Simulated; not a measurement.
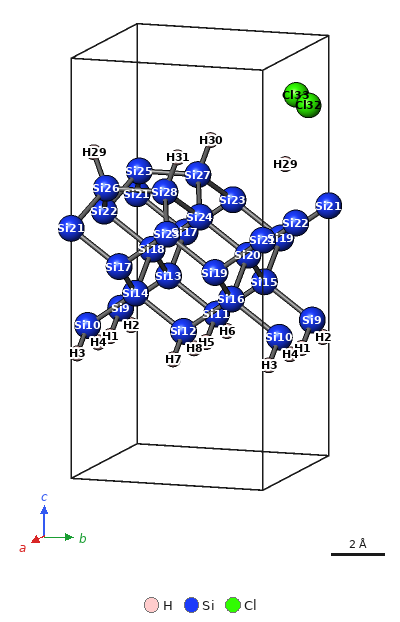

The starting structure (ball-and-stick view of the cell of the calculation, with the vacuum cut short, seen slightly off an axis; atoms are numbered from 1 in the order of the input). An atom can appear more than once, as a periodic image.

Geometry relaxation of Si20H11Cl2 (part 1 of 6)

- system: Si20H11Cl2 (slab, 33 atoms in the cell)
- method: DFT PBEsol, scalar-relativistic, plane waves, PAW, PAW set soft_1, spin-polarised

The input holds or restrains some coordinates. Forces given for the steps count only the free coordinates. It belongs to a series of runs on one base structure; here: end point A relaxed. Figures and captions count atoms from 1; the log counts them from 0 in places.

### The input
```yaml
crystal:
  lattice:
    - [7.67918, 0.0, 0.0]
    - [0.0, 7.67918, 0.0]
    - [0.0, 0.0, 18.554362]
  atoms:
    - { symbol: H, position: [0.409392, 0.0, 0.0538957] }
    - { symbol: H, position: [0.090608, 0.0, 0.0538957] }
    - { symbol: H, position: [0.909392, 0.0, 0.0538957] }
    - { symbol: H, position: [0.590608, 0.0, 0.0538957] }
    - { symbol: H, position: [0.409392, 0.5, 0.0538957] }
    - { symbol: H, position: [0.090608, 0.5, 0.0538957] }
    - { symbol: H, position: [0.909392, 0.5, 0.0538957] }
    - { symbol: H, position: [0.590608, 0.5, 0.0538957] }
    - { symbol: Si, position: [0.25, 0.0, 0.1005424] }
    - { symbol: Si, position: [0.75, 0.0, 0.1005424] }
    - { symbol: Si, position: [0.25, 0.5, 0.1005424] }
    - { symbol: Si, position: [0.75, 0.5, 0.1005424] }
    - { symbol: Si, position: [0.25, 0.25, 0.1737058] }
    - { symbol: Si, position: [0.75, 0.25, 0.1737058] }
    - { symbol: Si, position: [0.25, 0.75, 0.1737058] }
    - { symbol: Si, position: [0.75, 0.75, 0.1737058] }
    - { symbol: Si, position: [0.0, 0.25, 0.2468692] }
    - { symbol: Si, position: [0.5, 0.25, 0.2468692] }
    - { symbol: Si, position: [0.0, 0.75, 0.2468692] }
    - { symbol: Si, position: [0.5, 0.75, 0.2468692] }
    - { symbol: Si, position: [0.0, 0.0, 0.3200326] }
    - { symbol: Si, position: [0.5, 0.0, 0.3200326] }
    - { symbol: Si, position: [0.0, 0.5, 0.3200326] }
    - { symbol: Si, position: [0.5, 0.5, 0.3200326] }
    - { symbol: Si, position: [0.25, 0.0969069, 0.3878064] }
    - { symbol: Si, position: [0.75, 0.0969069, 0.3878064] }
    - { symbol: Si, position: [0.25, 0.4030931, 0.3878064] }
    - { symbol: Si, position: [0.75, 0.4030931, 0.3878064] }
    - { symbol: H, position: [0.75, 0.0310198, 0.4610432] }
    - { symbol: H, position: [0.25, 0.4689802, 0.4610432] }
    - { symbol: H, position: [0.75, 0.4689802, 0.4610432] }
    - { symbol: Cl, position: [0.256555, 0.9831338, 0.5461983], spin: 1.0 }
    - { symbol: Cl, position: [0.0367398, 0.8434463, 0.5488931] }
magnetization:
  spin_polarized: true
basis:
  ecutwfc: 420.0
kpoints:
  mp_grid: { grid: [2, 2, 1] }
hamiltonian:
  xc: pbesol
  pseudopotentials: { kind: paw, paw: { folder: soft_1 } }
scf:
  occupations: { method: gaussian, width: 0.05 }
  lower_state_search: "off"
relax:
  f_tol: 0.03
  max_steps: 60
  adjacent_minimum: "off"
  constraints: [{ sites: [0, 1, 2, 3, 4, 5, 6, 7, 8, 9, 10, 11] }]
```

Run on 4 threads of Intel Xeon @ 2.50GHz (Skylake/Cascade Lake), 32 GiB of memory available, shared host.

Launch command:
```bash
dft run input.yaml --threads 4 --pin off --max-ram 10240MiB --backend cpu --events-out ev --progress --plain --runs-dir out
```

### Output
```
Warning: [file] the record states the generating functional pbe (its physics header spells it `PBE`), which answers neither for hamiltonian.xc's functional nor for the pbesol family's — results may be inconsistent (PPs are generated against a specific XC)
Warning: [file] the record states the generating functional pbe (its physics header spells it `PBE`), which answers neither for hamiltonian.xc's functional nor for the pbesol family's — results may be inconsistent (PPs are generated against a specific XC)
Warning: [file] the record states the generating functional pbe (its physics header spells it `PBE`), which answers neither for hamiltonian.xc's functional nor for the pbesol family's — results may be inconsistent (PPs are generated against a specific XC)
Engine: dft, x86_64-unknown-linux-gnu
Pseudopotentials: kind: paw
Pseudopotential: H, paw, valence charge 1, recommended cutoff 420 eV (normal), [file]
Pseudopotential: Si, paw, valence charge 4, recommended cutoff 420 eV (normal), [file]
Pseudopotential: Cl, paw, valence charge 7, recommended cutoff 420 eV (normal), [file]
Functional definition: PBEsol
  exchange = pbesol_x
  correlation = pbesol_c
Crystal: 33 atoms, lattice volume = 1094.147 Å³
Basis set: ecut = 420 eV, 21355 PW (Γ), exchange–correlation on 108×108×250 points (8 copies of the dense FFT grid, shifted against one another)
Bands: 86, of which v1, the nominal top of the filled ones, is band 53 counted from 1 (52 counted from 0)
Symmetry: 1 space group operations
Space group: P1 (ITA 1), of the structure as read, at distance tolerance 1.0e-4 Å
Magnetic group: BNS 1.1 (UNI 1), of the structure as read, at distance tolerance 1.0e-4 Å
k-points: 4
Non-local potential: H, projectors of the file, l = 0: 2, l = 1: 1
Non-local potential: Si, projectors of the file, l = 0: 2, l = 1: 2, l = 2: 1
Non-local potential: Cl, projectors of the file, l = 0: 2, l = 1: 2, l = 2: 1
PAW form: soft (Blöchl's): semilocal exchange-correlation on the pseudo side does not see the compensation charge
PAW frozen core: Si, regenerated for the run's functional, and the local potential with it (the file was generated under x = pbe(κ = 0.804, μ = 0.2195149727645171), c = pbe(β = 0.06672455060314922))
PAW frozen core: Cl, regenerated for the run's functional, and the local potential with it (the file was generated under x = pbe(κ = 0.804, μ = 0.2195149727645171), c = pbe(β = 0.06672455060314922))
PAW one-centre angular grid: H, 110 points (default); XC on 64 Gauss nodes
PAW one-centre angular grid: Si, 110 points (default); XC on 64 Gauss nodes
PAW one-centre angular grid: Cl, 110 points (default); XC on 64 Gauss nodes
Initial density: superposition of atomic densities (neutral atoms: chi_scale 0, normalization atom)
Starting moments: Σ|m| = 1 μB on 1 of 33 sites
Initial wavefunctions: pseudopotential atomic-orbital guess
Functional: x = pbesol(κ = 0.804, μ = 0.12345679012345678), c = pbesol(β = 0.046)
SCF iter   1: F=—  HF=-14723.773073 eV  |F-HF|=—  |Δ(HF+E_count)|=         —  Δρ=2.17e-2 (↑2.17e-2 ↓2.13e-2)  dr2=1.92e1  dr2_m=2.07e-1  M=0.126 μB ∫|m|=0.253 μB  β_m=0.30  ethr=3.10e-3  ⟨swp⟩=10.2  Hψ=4603  notcnv=0  defer=62
preconditioner: auto → LDOS  [metal: Δε(μ)=0.047 eV  Ē_g=8.794 eV  σ=0.050 eV  W_gap=0.49  n_scr=110 (ndim 8)  ℏωp=11.4 eV  f_vac=0.402  D(μ)=4.54/eV (n_scr^D=8)]
spin=Collinear: LDOS preconditioning applied to the charge; magnetization (m = ρ↑ − ρ↓) channel mixes plain (no charge-response kernel on spin).
SCF iter   2: F=—  HF=-14720.149889 eV  |F-HF|=—  |Δ(HF+E_count)|=    3.62e0  Δρ=1.41e-2 (↑1.41e-2 ↓1.36e-2)  dr2=8.20e0  dr2_m=1.13e-1  M=0.156 μB ∫|m|=0.246 μB  β_m=0.30  ethr=3.10e-3  ⟨swp⟩=3.5  Hψ=1243  notcnv=0  defer=220
SCF iter   3: F=—  HF=-14717.764628 eV  |F-HF|=—  |Δ(HF+E_count)|=    2.39e0  Δρ=3.87e-3 (↑3.87e-3 ↓2.70e-3)  dr2=6.62e-1  dr2_m=5.76e-2  M=0.255 μB ∫|m|=0.301 μB  β_m=0.30  ethr=3.10e-3  ⟨swp⟩=3.0  Hψ=1048  notcnv=0  defer=219
SCF iter   4: F=—  HF=-14717.725720 eV  |F-HF|=—  |Δ(HF+E_count)|=   3.89e-2  Δρ=2.66e-3 (↑2.66e-3 ↓1.81e-3)  dr2=3.07e-1  dr2_m=3.03e-2  M=0.293 μB ∫|m|=0.315 μB  β_m=0.30  ethr=6.30e-4  ⟨swp⟩=2.4  Hψ=707  notcnv=0  defer=220
SCF iter   5: F=—  HF=-14717.706881 eV  |F-HF|=—  |Δ(HF+E_count)|=   1.88e-2  Δρ=1.67e-3 (↑1.67e-3 ↓1.38e-3)  dr2=9.93e-2  dr2_m=1.51e-2  M=0.365 μB ∫|m|=0.380 μB  β_m=0.30  ethr=2.93e-4  ⟨swp⟩=2.4  Hψ=604  notcnv=0  defer=220
SCF iter   6: F=—  HF=-14717.703588 eV  |F-HF|=—  |Δ(HF+E_count)|=   3.29e-3  Δρ=1.18e-3 (↑1.18e-3 ↓1.10e-3)  dr2=5.24e-2  dr2_m=8.72e-3  M=0.402 μB ∫|m|=0.417 μB  β_m=0.30  ethr=9.46e-5  ⟨swp⟩=1.8  Hψ=776  notcnv=0  defer=220
SCF iter   7: F=—  HF=-14717.699601 eV  |F-HF|=—  |Δ(HF+E_count)|=   3.99e-3  Δρ=8.81e-4 (↑8.22e-4 ↓8.81e-4)  dr2=1.86e-2  dr2_m=5.18e-3  M=0.450 μB ∫|m|=0.466 μB  β_m=0.30  ethr=4.99e-5  ⟨swp⟩=2.0  Hψ=690  notcnv=0  defer=220
SCF iter   8: F=—  HF=-14717.701845 eV  |F-HF|=—  |Δ(HF+E_count)|=   2.24e-3  Δρ=6.52e-4 (↑6.26e-4 ↓6.52e-4)  dr2=7.86e-3  dr2_m=3.28e-3  M=0.471 μB ∫|m|=0.490 μB  β_m=0.30  ethr=1.78e-5  ⟨swp⟩=1.5  Hψ=513  notcnv=0  defer=220
SCF iter   9: F=—  HF=-14717.703171 eV  |F-HF|=—  |Δ(HF+E_count)|=   1.33e-3  Δρ=4.88e-4 (↑4.77e-4 ↓4.88e-4)  dr2=2.04e-3  dr2_m=2.14e-3  M=0.491 μB ∫|m|=0.513 μB  β_m=0.30  ethr=7.49e-6  ⟨swp⟩=2.0  Hψ=743  notcnv=0  defer=220
Mixer restart at iter 9: flushing history
spin-set hold released at iteration 9 (site moments contracting): the magnetisation degrees of freedom join the quasi-Newton model from the next iteration; the mixer history was flushed
SCF iter  10: F=—  HF=-14717.704844 eV  |F-HF|=—  |Δ(HF+E_count)|=   1.67e-3  Δρ=3.94e-4 (↑3.88e-4 ↓3.94e-4)  dr2=8.88e-4  dr2_m=1.43e-3  M=0.504 μB ∫|m|=0.530 μB  β_m=0.63  ethr=1.95e-6  ⟨swp⟩=1.8  Hψ=659  notcnv=0  defer=220
SCF iter  11: F=—  HF=-14717.709221 eV  |F-HF|=—  |Δ(HF+E_count)|=   4.38e-3  Δρ=1.90e-4 (↑1.90e-4 ↓1.76e-4)  dr2=2.23e-4  dr2_m=3.18e-4  M=0.572 μB ∫|m|=0.613 μB  β_m=0.82  ethr=8.46e-7  ⟨swp⟩=3.0  Hψ=1133  notcnv=0  defer=220
SCF iter  12: F=—  HF=-14717.710425 eV  |F-HF|=—  |Δ(HF+E_count)|=   1.20e-3  Δρ=1.66e-4 (↑1.66e-4 ↓1.55e-4)  dr2=3.09e-4  dr2_m=2.45e-4  M=0.616 μB ∫|m|=0.661 μB  β_m=0.75  ethr=2.13e-7  ⟨swp⟩=3.0  Hψ=1080  notcnv=0  defer=220
SCF iter  13: F=—  HF=-14717.712679 eV  |F-HF|=—  |Δ(HF+E_count)|=   2.25e-3  Δρ=2.07e-4 (↑2.07e-4 ↓1.77e-4)  dr2=5.64e-4  dr2_m=3.45e-4  M=0.741 μB ∫|m|=0.791 μB  β_m=0.96  ethr=2.13e-7  ⟨swp⟩=3.5  Hψ=1242  notcnv=0  defer=220
SCF iter  14: F=—  HF=-14717.714501 eV  |F-HF|=—  |Δ(HF+E_count)|=   1.82e-3  Δρ=2.35e-4 (↑2.35e-4 ↓1.99e-4)  dr2=6.62e-4  dr2_m=4.37e-4  M=0.839 μB ∫|m|=0.894 μB  β_m=0.98  ethr=2.13e-7  ⟨swp⟩=3.1  Hψ=1254  notcnv=0  defer=220
SCF iter  15: F=—  HF=-14717.714615 eV  |F-HF|=—  |Δ(HF+E_count)|=   1.14e-4  Δρ=2.28e-4 (↑2.28e-4 ↓1.96e-4)  dr2=5.52e-4  dr2_m=4.24e-4  M=0.846 μB ∫|m|=0.902 μB  β_m=0.99  ethr=2.13e-7  ⟨swp⟩=2.0  Hψ=772  notcnv=0  defer=220
SCF iter  16: F=—  HF=-14717.715728 eV  |F-HF|=—  |Δ(HF+E_count)|=   1.11e-3  Δρ=2.15e-4 (↑2.15e-4 ↓1.89e-4)  dr2=2.83e-4  dr2_m=3.93e-4  M=0.894 μB ∫|m|=0.954 μB  β_m=0.99  ethr=2.13e-7  ⟨swp⟩=2.9  Hψ=896  notcnv=0  defer=220
SCF iter  17: F=—  HF=-14717.715801 eV  |F-HF|=—  |Δ(HF+E_count)|=   7.28e-5  Δρ=2.12e-4 (↑2.12e-4 ↓1.90e-4)  dr2=2.11e-4  dr2_m=3.94e-4  M=0.895 μB ∫|m|=0.955 μB  β_m=0.36  ethr=2.13e-7  ⟨swp⟩=2.0  Hψ=697  notcnv=0  defer=220
SCF iter  18: F=—  HF=-14717.716301 eV  |F-HF|=—  |Δ(HF+E_count)|=   5.00e-4  Δρ=2.01e-4 (↑2.01e-4 ↓1.80e-4)  dr2=9.52e-5  dr2_m=3.56e-4  M=0.914 μB ∫|m|=0.976 μB  β_m=0.22  ethr=2.01e-7  ⟨swp⟩=2.0  Hψ=808  notcnv=0  defer=220
SCF iter  19: F=—  HF=-14717.717048 eV  |F-HF|=—  |Δ(HF+E_count)|=   7.47e-4  Δρ=2.01e-4 (↑2.01e-4 ↓1.78e-4)  dr2=6.28e-5  dr2_m=3.50e-4  M=0.939 μB ∫|m|=1.003 μB  β_m=0.37  ethr=9.07e-8  ⟨swp⟩=3.0  Hψ=1094  notcnv=0  defer=220
SCF iter  20: F=—  HF=-14717.717945 eV  |F-HF|=—  |Δ(HF+E_count)|=   8.97e-4  Δρ=1.40e-4 (↑1.40e-4 ↓1.10e-4)  dr2=1.89e-4  dr2_m=1.42e-4  M=0.966 μB ∫|m|=1.036 μB  β_m=0.71  ethr=5.98e-8  ⟨swp⟩=3.0  Hψ=1370  notcnv=0  defer=220
SCF iter  21: F=—  HF=-14717.718429 eV  |F-HF|=—  |Δ(HF+E_count)|=   4.84e-4  Δρ=1.33e-4 (↑1.33e-4 ↓8.14e-5)  dr2=7.29e-4  dr2_m=7.71e-5  M=0.994 μB ∫|m|=1.078 μB  β_m=0.76  ethr=5.98e-8  ⟨swp⟩=4.0  Hψ=1395  notcnv=0  defer=220  recentre
SCF iter  22: F=—  HF=-14717.718145 eV  |F-HF|=—  |Δ(HF+E_count)|=   2.85e-4  Δρ=1.44e-4 (↑1.44e-4 ↓1.07e-4)  dr2=3.46e-4  dr2_m=1.43e-4  M=0.973 μB ∫|m|=1.043 μB  β_m=0.58  ethr=5.98e-8  ⟨swp⟩=3.9  Hψ=1372  notcnv=0  defer=220
SCF iter  23: F=—  HF=-14717.718427 eV  |F-HF|=—  |Δ(HF+E_count)|=   2.82e-4  Δρ=5.89e-5 (↑5.89e-5 ↓4.46e-5)  dr2=3.54e-5  dr2_m=2.47e-5  M=0.984 μB ∫|m|=1.059 μB  β_m=0.67  ethr=5.98e-8  ⟨swp⟩=3.0  Hψ=1050  notcnv=0  defer=220
iter 24 did not close the SCF: its close was put off for a magnetic moment that had not settled (scf_convergence_deferred on its scf_iter line)
[...]
  greatest PAW one-centre occupation: 0.919 electrons in one spin orbital (limit 2), on the Cl atom at site 31 (counted from 0), in its partial waves of l = 0
relax step   1: F+E_penalty+E_count = -14717.71849862 eV  Δ(F+E_penalty+E_count) = +0.000e0 eV  max|allowed force component| = 1.566e0 eV/Å  Δτ_max = 0.0000 Å  (28 SCF iters, dr2 threshold 2.25e-5 eV, accepted)
Initial density: handed on by an earlier stage of this run
Starting moments: Σ|m| = 1 μB on 1 of 33 sites; this step starts from the density that it was given
Initial wavefunctions: those handed on with the density
preconditioner: auto → Resta (q_TF=auto, 1.846 Å⁻¹)  ε∞=2.8  [insulator: Δε(μ)=0.140 eV  Ē_g=8.598 eV  σ=0.050 eV  W_gap=0.95  n_scr=110 (ndim 8)  ℏωp=11.4 eV  f_vac=0.443  D(μ)=0.99/eV (n_scr^D=2)  ε∞_Penn≈2.8  vacuum switching on, ρ_ref=5.4e-3 e/Å³]
spin=Collinear: Resta preconditioning applied to the charge; magnetization (m = ρ↑ − ρ↓) channel mixes plain (no charge-response kernel on spin).
relax step   2: F+E_penalty+E_count = -14718.27814960 eV  Δ(F+E_penalty+E_count) = -5.597e-1 eV  max|allowed force component| = 4.428e-1 eV/Å  Δτ_max = 0.1937 Å  (9 SCF iters, dr2 threshold 1.00e-4 eV, accepted)
preconditioner: auto → Resta (q_TF=auto, 1.846 Å⁻¹)  ε∞=2.8  [insulator: Δε(μ)=0.233 eV  Ē_g=8.574 eV  σ=0.050 eV  W_gap=1.00  n_scr=110 (ndim 8)  ℏωp=11.4 eV  f_vac=0.442  D(μ)=0.03/eV (n_scr^D=0)  ε∞_Penn≈2.8  vacuum switching on, ρ_ref=5.3e-3 e/Å³]
spin=Collinear: Resta preconditioning applied to the charge; magnetization (m = ρ↑ − ρ↓) channel mixes plain (no charge-response kernel on spin).
  greatest PAW one-centre occupation: 0.924 electrons in one spin orbital (limit 2), on the Cl atom at site 31 (counted from 0), in its partial waves of l = 0
relax step   3: F+E_penalty+E_count = -14718.45770788 eV  Δ(F+E_penalty+E_count) = -1.796e-1 eV  max|allowed force component| = 9.877e-1 eV/Å  Δτ_max = 0.1948 Å  (9 SCF iters, dr2 threshold 1.23e-5 eV, accepted)
preconditioner: auto → Resta (q_TF=auto, 1.846 Å⁻¹)  ε∞=2.8  [insulator: Δε(μ)=0.339 eV  Ē_g=8.555 eV  σ=0.050 eV  W_gap=1.00  n_scr=110 (ndim 8)  ℏωp=11.4 eV  f_vac=0.442  D(μ)=0.00/eV (n_scr^D=0)  ε∞_Penn≈2.8  vacuum switching on, ρ_ref=5.3e-3 e/Å³]
spin=Collinear: Resta preconditioning applied to the charge; magnetization (m = ρ↑ − ρ↓) channel mixes plain (no charge-response kernel on spin).
  greatest PAW one-centre occupation: 0.927 electrons in one spin orbital (limit 2), on the Cl atom at site 31 (counted from 0), in its partial waves of l = 0
relax step   4: F+E_penalty+E_count = -14718.74405700 eV  Δ(F+E_penalty+E_count) = -2.863e-1 eV  max|allowed force component| = 1.592e0 eV/Å  Δτ_max = 0.1950 Å  (8 SCF iters, dr2 threshold 7.80e-5 eV, accepted)
preconditioner: auto → Resta (q_TF=auto, 1.846 Å⁻¹)  ε∞=2.8  [insulator: Δε(μ)=0.499 eV  Ē_g=8.552 eV  σ=0.050 eV  W_gap=1.00  n_scr=110 (ndim 8)  ℏωp=11.4 eV  f_vac=0.442  D(μ)=0.00/eV (n_scr^D=0)  ε∞_Penn≈2.8  vacuum switching on, ρ_ref=5.3e-3 e/Å³]
spin=Collinear: Resta preconditioning applied to the charge; magnetization (m = ρ↑ − ρ↓) channel mixes plain (no charge-response kernel on spin).
relax step   5: F+E_penalty+E_count = -14719.16390694 eV  Δ(F+E_penalty+E_count) = -4.198e-1 eV  max|allowed force component| = 1.946e0 eV/Å  Δτ_max = 0.1947 Å  (7 SCF iters, dr2 threshold 1.00e-4 eV, accepted)
preconditioner: auto → Resta (q_TF=auto, 1.846 Å⁻¹)  ε∞=2.8  [insulator: Δε(μ)=0.191 eV  Ē_g=8.556 eV  σ=0.050 eV  W_gap=0.99  n_scr=110 (ndim 8)  ℏωp=11.4 eV  f_vac=0.443  D(μ)=0.19/eV (n_scr^D=0)  ε∞_Penn≈2.8  vacuum switching on, ρ_ref=5.3e-3 e/Å³]
spin=Collinear: Resta preconditioning applied to the charge; magnetization (m = ρ↑ − ρ↓) channel mixes plain (no charge-response kernel on spin).
  greatest PAW one-centre occupation: 0.921 electrons in one spin orbital (limit 2), on the Cl atom at site 31 (counted from 0), in its partial waves of l = 0
relax step   6: F+E_penalty+E_count = -14719.71794251 eV  Δ(F+E_penalty+E_count) = -5.540e-1 eV  max|allowed force component| = 1.603e0 eV/Å  Δτ_max = 0.1950 Å  (8 SCF iters, dr2 threshold 1.00e-4 eV, accepted)
preconditioner: auto → Resta (q_TF=auto, 1.846 Å⁻¹)  ε∞=2.8  [insulator: Δε(μ)=0.110 eV  Ē_g=8.587 eV  σ=0.050 eV  W_gap=0.60  n_scr=110 (ndim 8)  ℏωp=11.4 eV  f_vac=0.443  D(μ)=8.63/eV (n_scr^D=30)  ε∞_Penn≈2.8  vacuum switching on, ρ_ref=5.3e-3 e/Å³]
spin=Collinear: Resta preconditioning applied to the charge; magnetization (m = ρ↑ − ρ↓) channel mixes plain (no charge-response kernel on spin).
  greatest PAW one-centre occupation: 0.915 electrons in one spin orbital (limit 2), on the Cl atom at site 31 (counted from 0), in its partial waves of l = 0
relax step   7: F+E_penalty+E_count = -14719.99366664 eV  Δ(F+E_penalty+E_count) = -2.757e-1 eV  max|allowed force component| = 7.380e-1 eV/Å  Δτ_max = 0.1949 Å  (11 SCF iters, dr2 threshold 1.00e-4 eV, accepted)
eigensolver tolerance schedule calibrated: the retry pair's looser diagonalisation under-reported the residual by θ = 0.06 (0.11/decade); ethr = c·dr2/N_el runs at the constant in force after the calibration composes with the one it found (an armed cap, an earlier calibration), c = 8.5e-2
preconditioner: auto → LDOS  [metal: Δε(μ)=0.031 eV  Ē_g=8.557 eV  σ=0.050 eV  W_gap=0.33  n_scr=110 (ndim 8)  ℏωp=11.4 eV  f_vac=0.444  D(μ)=7.72/eV (n_scr^D=26)]
spin=Collinear: LDOS preconditioning applied to the charge; magnetization (m = ρ↑ − ρ↓) channel mixes plain (no charge-response kernel on spin).
  greatest PAW one-centre occupation: 0.911 electrons in one spin orbital (limit 2), on the Cl atom at site 32 (counted from 0), in its partial waves of l = 0
relax step   8: F+E_penalty+E_count = -14720.09920010 eV  Δ(F+E_penalty+E_count) = -1.055e-1 eV  max|allowed force component| = 3.163e-1 eV/Å  Δτ_max = 0.1940 Å  (11 SCF iters, dr2 threshold 1.00e-4 eV, accepted)
preconditioner: auto → LDOS  [metal: Δε(μ)=0.032 eV  Ē_g=8.544 eV  σ=0.050 eV  W_gap=0.35  n_scr=110 (ndim 8)  ℏωp=11.4 eV  f_vac=0.445  D(μ)=6.39/eV (n_scr^D=18)]
spin=Collinear: LDOS preconditioning applied to the charge; magnetization (m = ρ↑ − ρ↓) channel mixes plain (no charge-response kernel on spin).
  greatest PAW one-centre occupation: 0.910 electrons in one spin orbital (limit 2), on the Cl atom at site 32 (counted from 0), in its partial waves of l = 0
relax step   9: F+E_penalty+E_count = -14720.14724005 eV  Δ(F+E_penalty+E_count) = -4.804e-2 eV  max|allowed force component| = 1.513e-1 eV/Å  Δτ_max = 0.1944 Å  (12 SCF iters, dr2 threshold 1.84e-5 eV, accepted)
preconditioner: auto → LDOS  [metal: Δε(μ)=0.036 eV  Ē_g=8.534 eV  σ=0.050 eV  W_gap=0.38  n_scr=110 (ndim 8)  ℏωp=11.4 eV  f_vac=0.445  D(μ)=6.96/eV (n_scr^D=26)]
spin=Collinear: LDOS preconditioning applied to the charge; magnetization (m = ρ↑ − ρ↓) channel mixes plain (no charge-response kernel on spin).
```

The PBEsol relaxation behind this (33 atoms in its input) took 6.2 min (wall time) on 4 threads of Intel Xeon Platinum 8259CL (Skylake/Cascade Lake). The machine was shared, so the time is rough. The program was a development build.
